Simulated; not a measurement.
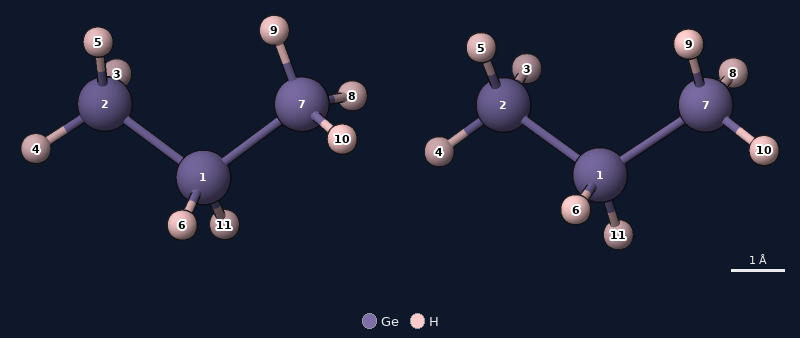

Two geometries of Ge3H8, drawn at one scale. One is the start of a relaxation, the other its converged end. A ball-and-stick model, seen at a tilt.

All numbers below come from RKS BHLYP/def2-mTZVP. Settings: no spin polarisation; force threshold 0.02 eV/Å; at most 40 steps.

Question: Which geometry has the lower energy?

Answer: The right one is the relaxed one. The run prepares the start of a later molecular dynamics calculation, from a guessed geometry. H10 moves most after the best rigid fit: 0.74 Å. Largest moves by element: H 0.74 Å, Ge 0.20 Å. Near-neighbour distances that change, for instance: Ge1–Ge2 2.400 → 2.431 Å, Ge1–H11 1.549 → 1.534 Å. Bond angles that change, for instance: Ge2–Ge1–Ge7 109.5° → 112.6°, H6–Ge1–H11 109.5° → 107.4°. Among other motions, groups turn about Ge1–Ge7 by about 35°. The energy falls by 0.079 eV in 12 accepted moves (13 points after the start). Largest force component: 0.48 eV/Å at the start, 0.0011 eV/Å at the end. The line search rejected the trial step at point 8 of the run, counted from 0. The forces were under the threshold at step 3 (counted from 0), but the run went on from there. The run took 46 s on 4 threads of Arm Neoverse V1 (shared host), peak memory 0.42 GiB.
